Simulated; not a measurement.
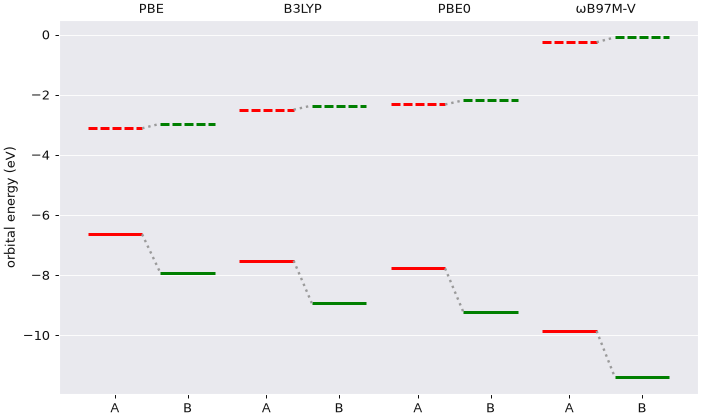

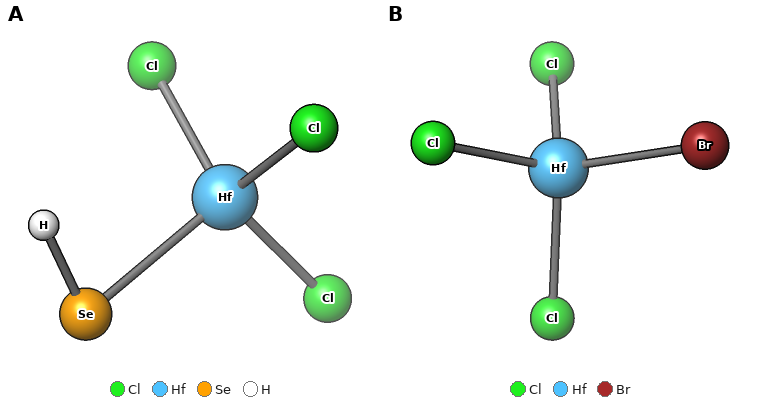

One change: A, HfHSeCl₃ (SMILES [Cl][Hf]([Cl])([Cl])[SeH]), becomes B, HfBrCl₃ (SMILES [Cl][Hf]([Cl])([Cl])[Br]). SeH on Hf is replaced by Br. HOMO (solid) and LUMO (dashed) computed in def2-TZVPP at PBE0-D4/def2-TZVP geometries, both minima by their frequencies, gas phase.

Question: What does the change do to HOMO and LUMO?

Answer: PBE: the HOMO falls by 1.28 eV, the LUMO rises by 0.15 eV, and the separation goes from 3.53 to 4.96 eV. B3LYP: the HOMO falls by 1.42 eV, the LUMO rises by 0.14 eV, and the separation goes from 5.02 to 6.57 eV. PBE0: the HOMO falls by 1.45 eV, the LUMO rises by 0.14 eV, and the separation goes from 5.45 to 7.04 eV. ωB97M-V: the HOMO falls by 1.53 eV, the LUMO rises by 0.16 eV, and the separation goes from 9.61 to 11.30 eV.

Question: Do the functionals agree on the effect?

Answer: They agree on the direction for both levels; the HOMO shift lies between −1.53 and −1.28 eV and the LUMO shift between 0.14 and 0.16 eV, while the separations themselves differ by up to 6.3 eV between functionals.

Caveats: core potentials past krypton; spin-orbit coupling is left out, and with Hf it can shift these values.
